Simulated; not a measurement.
**Geometry relaxation, with input and output: AlClOF (charge −1)**

- system: AlClOF, charge −1
- method: r2SCAN/def2-SVP, RKS

The geometry comes from this level: PBE0-D4/def2-TZVP. Figures and captions count atoms from 1; the log counts them from 0 in places.

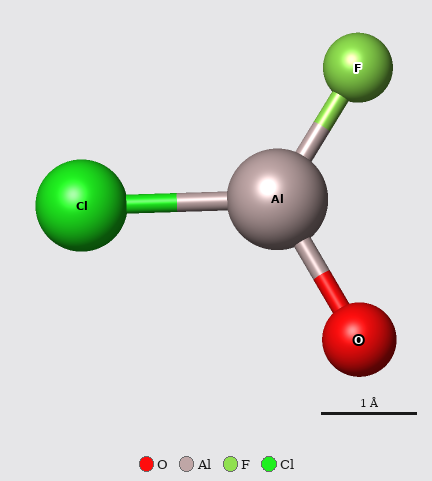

*The structure as given in the input (ball-and-stick view, seen on its broad side). Sticks mark near contacts.*

Bond lengths as drawn: Al–Cl 2.06 Å, Al–F 1.63 Å and Al–O 1.72 Å.

Results in brief:

- outcome: converged
- total energy: −877.419877 hartree
- basis functions: 64
- largest force: 0.009 eV/Å
- SCF solution under orbital rotations: stable
- hardware: 1 thread of Arm Neoverse V2, 112 GiB of memory available, shared host
- wall time: 23 s
- peak memory: 0.14 GiB

Input:
```yaml
crystal:
  periodic: [false, false, false]
  atoms:
    - {symbol: O, position_ang: [0.993300, 0.591700, 1.294800]}
    - {symbol: Al, position_ang: [0.061900, -0.095200, 0.016700]}
    - {symbol: F, position_ang: [0.278100, -1.671200, -0.348900]}
    - {symbol: Cl, position_ang: [-1.277700, 1.114400, -0.982900]}
basis:
  gaussian:
    orbitals: def2-SVP
total_charge: -1
hamiltonian:
  xc: r2scan
relax: {}
```

Run as:
```bash
dft run input.yaml --threads 1 --pin off --max-ram 3480MiB --events-out events.jsonl --progress --plain --runs-dir runs
```

Log:
```
The last accepted step is kept in runs//last_step.txt (removed where the run ends without a failure and the disk answers)
Functional definition: r2SCAN
  name "r2SCAN"
  parameter k0 = 0.174
  parameter k1 = 0.065
  parameter a1 = 4.9479
  exchange = r2scan_x(k0 = k0, k1 = k1, a1 = a1)
  correlation = r2scan_c
679 factors; their error is unknown
mean field evaluation 1: about -23870.0190 eV, gradient 4.8e1 eV
mean field evaluation 2: about -23721.3130 eV, gradient 1.8e2 eV
mean field evaluation 4: about -23875.2138 eV, gradient 7.2e0 eV
mean field evaluation 8: about -23875.3043 eV, gradient 1.5e-1 eV
mean field evaluation 16: about -23875.2622 eV, gradient 3.2e-5 eV
mean field -23875.26218521 eV, -877.3997020723 hartree, gradient 3.1e-5 eV, S^2 0.000000; 0 other end points of the search recorded, 0 dependent functions left out
the calculation of the forces begins
reference -23875.26219528 eV, -877.3997024427 hartree; 24, 24 occupied and 40, 40 virtual orbitals, 679 factors
relax step   1: F+E_penalty+E_count = -23875.26218521 eV  Δ(F+E_penalty+E_count) = +0.000e0 eV  max|allowed force component| = 4.281e0 eV/Å  Δτ_max = 0.0000 Å  (26 SCF iters, accepted)
these checks for a lower state are left out or cut short: starts, cluster_reference, orbital_swaps, neighbouring_geometries, increment
679 factors; their error is unknown
mean field -23875.71526352 eV, -877.4163523933 hartree, gradient 2.4e-5 eV, S^2 0.000000; 0 other end points of the search recorded, 0 dependent functions left out
the calculation of the forces begins
reference -23875.71527353 eV, -877.4163527611 hartree; 24, 24 occupied and 40, 40 virtual orbitals, 679 factors
relax step   2: F+E_penalty+E_count = -23875.71526352 eV  Δ(F+E_penalty+E_count) = -4.531e-1 eV  max|allowed force component| = 1.888e0 eV/Å  Δτ_max = 0.1460 Å  (35 SCF iters, accepted)
these checks for a lower state are left out or cut short: starts, cluster_reference, orbital_swaps, neighbouring_geometries, increment
679 factors; their error is unknown
mean field evaluation 32: about -23875.8008 eV, gradient 1.5e-5 eV
mean field -23875.80075745 eV, -877.4194942373 hartree, gradient 1.5e-5 eV, S^2 0.000000; 0 other end points of the search recorded, 0 dependent functions left out
the calculation of the forces begins
reference -23875.80076745 eV, -877.4194946048 hartree; 24, 24 occupied and 40, 40 virtual orbitals, 679 factors
relax step   3: F+E_penalty+E_count = -23875.80075745 eV  Δ(F+E_penalty+E_count) = -8.549e-2 eV  max|allowed force component| = 3.466e-1 eV/Å  Δτ_max = 0.0819 Å  (29 SCF iters, accepted)
these checks for a lower state are left out or cut short: starts, cluster_reference, orbital_swaps, neighbouring_geometries, increment
679 factors; their error is unknown
mean field -23875.80880240 eV, -877.4197898839 hartree, gradient 2.1e-5 eV, S^2 0.000000; 0 other end points of the search recorded, 0 dependent functions left out
the calculation of the forces begins
reference -23875.80881242 eV, -877.4197902519 hartree; 24, 24 occupied and 40, 40 virtual orbitals, 679 factors
relax step   4: F+E_penalty+E_count = -23875.80880240 eV  Δ(F+E_penalty+E_count) = -8.045e-3 eV  max|allowed force component| = 1.684e-1 eV/Å  Δτ_max = 0.0345 Å  (29 SCF iters, accepted)
these checks for a lower state are left out or cut short: starts, cluster_reference, orbital_swaps, neighbouring_geometries, increment
679 factors; their error is unknown
mean field -23875.81050441 eV, -877.4198524313 hartree, gradient 4.3e-6 eV, S^2 0.000000; 0 other end points of the search recorded, 0 dependent functions left out
the calculation of the forces begins
reference -23875.81051442 eV, -877.4198527992 hartree; 24, 24 occupied and 40, 40 virtual orbitals, 679 factors
relax step   5: F+E_penalty+E_count = -23875.81050441 eV  Δ(F+E_penalty+E_count) = -1.702e-3 eV  max|allowed force component| = 9.611e-2 eV/Å  Δτ_max = 0.0097 Å  (31 SCF iters, accepted)
these checks for a lower state are left out or cut short: starts, cluster_reference, orbital_swaps, neighbouring_geometries, increment
679 factors; their error is unknown
mean field -23875.81117468 eV, -877.4198770635 hartree, gradient 4.3e-6 eV, S^2 0.000000; 0 other end points of the search recorded, 0 dependent functions left out
the calculation of the forces begins
reference -23875.81118468 eV, -877.4198774311 hartree; 24, 24 occupied and 40, 40 virtual orbitals, 679 factors
relax step   6: F+E_penalty+E_count = -23875.81117468 eV  Δ(F+E_penalty+E_count) = -6.703e-4 eV  max|allowed force component| = 8.074e-3 eV/Å  Δτ_max = 0.0106 Å  (30 SCF iters, accepted)
679 factors; their error is unknown
mean field evaluation 64: about -23875.8527 eV, gradient 1.6e-1 eV
```

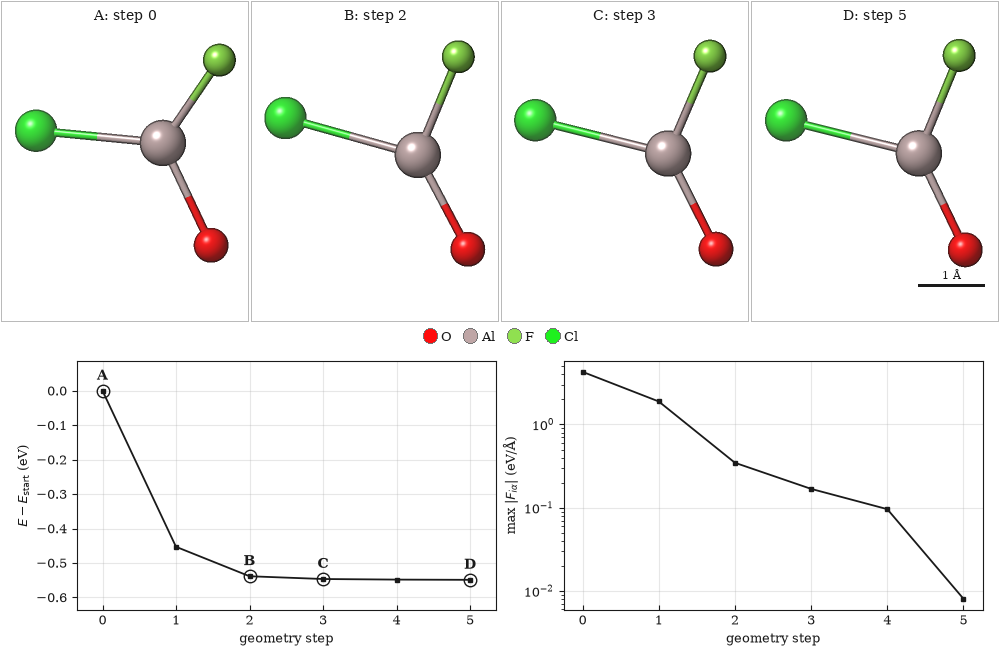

*Frames of the relaxation (ball-and-stick view, seen at a tilt) above the curves, on which the letters mark them (the first geometry is step 0 here and step 1 in the log).*

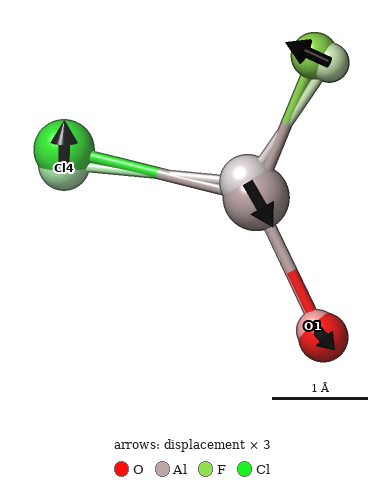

*Start (faint) and end (solid) with the displacements as black arrows, magnified 3 times (ball-and-stick view, seen at a tilt). The two geometries are laid on each other by the best rigid fit.*

The largest move after the best rigid fit is that of Al2, 0.18 Å. Largest moves by element: Al 0.18 Å, F 0.18 Å, Cl 0.16 Å, O 0.09 Å. Among the contacts that change: Al2–Cl4 2.063 → 2.189 Å, O1–Al2 1.724 → 1.631 Å, Al2–F3 1.632 → 1.698 Å. Among the angles that change: F3–Al2–Cl4 122.9° → 103.1°, O1–Al2–F3 118.6° → 129.7°, O1–Al2–Cl4 118.4° → 127.2°. The energy falls by 0.549 eV in 5 geometry steps. Largest force component: 4.3 eV/Å at the start, 0.0081 eV/Å at the end. (Atoms are counted from 1 in the order of the input.)

```
mean field -23875.81117468 eV, -877.4198770635 hartree, gradient 4.3e-6 eV, S^2 0.000000; 1 other end points of the search recorded, 0 dependent functions left out
the calculation of the forces begins
reference -23875.81118468 eV, -877.4198774311 hartree; 24, 24 occupied and 40, 40 virtual orbitals, 679 factors
Total energy: -23875.81118468 eV, -877.4198774311 hartree
Atom 0 at     1.056884     0.597843     1.366202 Å, force    -0.001559    -0.002230    -0.000678 eV/Å
Atom 1 at     0.167691    -0.036990     0.155000 Å, force    -0.002101    -0.003476    -0.008074 eV/Å
Atom 2 at     0.151430    -1.616696    -0.466502 Å, force     0.002609     0.004381     0.005995 eV/Å
Atom 3 at    -1.320406     0.995543    -1.075001 Å, force     0.001051     0.001325     0.002757 eV/Å
Dipole moment:    -0.490049    -0.141733    -0.587772 e Å
```

Trajectory as extended XYZ (Å, eV, eV/Å), 6 frames, from step=1 to step=6:
```
4
Properties=species:S:1:pos:R:3:forces:R:3 step=1 energy=-23875.26218
O     0.9933    0.5917    1.2948   -1.4120  -0.9791  -1.9139
Al    0.0619   -0.0952    0.0167    3.1202   2.2998   4.2811
F     0.2781   -1.6712   -0.3489   -0.3598  -1.8582  -1.1016
Cl   -1.2777    1.1144   -0.9829   -1.3484   0.5375  -1.2656
4
Properties=species:S:1:pos:R:3:forces:R:3 step=2 energy=-23875.71526
O     1.0719    0.5538    1.3661   -1.0253  -0.3523  -1.2528
Al    0.1232   -0.0322    0.1076    1.3518   1.0832   1.8878
F     0.2057   -1.6184   -0.4077   -0.2539  -0.6543  -0.5266
Cl   -1.3452    1.0365   -1.0863   -0.0726  -0.0766  -0.1084
4
Properties=species:S:1:pos:R:3:forces:R:3 step=3 energy=-23875.80076
O     1.0804    0.5636    1.3791    0.0291   0.2138   0.1132
Al    0.1645   -0.0075    0.1620   -0.1008  -0.3466  -0.2419
F     0.1485   -1.5917   -0.4599   -0.0036   0.0672   0.0216
Cl   -1.3378    0.9754   -1.1015    0.0753   0.0656   0.1070
4
Properties=species:S:1:pos:R:3:forces:R:3 step=4 energy=-23875.80880
O     1.0611    0.5818    1.3649    0.0117   0.1015   0.0518
Al    0.1612   -0.0274    0.1510    0.0028  -0.1684  -0.0620
F     0.1629   -1.6174   -0.4540   -0.0557   0.0981  -0.0230
Cl   -1.3296    1.0027   -1.0822    0.0412  -0.0313   0.0332
4
Properties=species:S:1:pos:R:3:forces:R:3 step=5 energy=-23875.81050
O     1.0576    0.5907    1.3646   -0.0024   0.0400   0.0122
Al    0.1638   -0.0329    0.1515    0.0212  -0.0961  -0.0126
F     0.1587   -1.6196   -0.4594   -0.0325   0.0755  -0.0069
Cl   -1.3245    1.0015   -1.0770    0.0137  -0.0194   0.0074
4
Properties=species:S:1:pos:R:3:forces:R:3 step=6 energy=-23875.81117
O     1.0569    0.5978    1.3662   -0.0016  -0.0022  -0.0007
Al    0.1677   -0.0370    0.1550   -0.0021  -0.0035  -0.0081
F     0.1514   -1.6167   -0.4665    0.0026   0.0044   0.0060
Cl   -1.3204    0.9955   -1.0750    0.0011   0.0013   0.0028
```

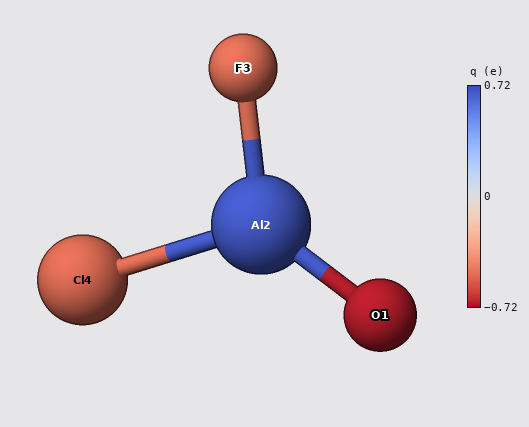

*Mulliken charges, as the colour of each atom (ball-and-stick view, seen at a tilt; atoms are numbered from 1 in the order of the input).*

By element: O −0.69, Al +0.66, F −0.48 and Cl −0.49 e.
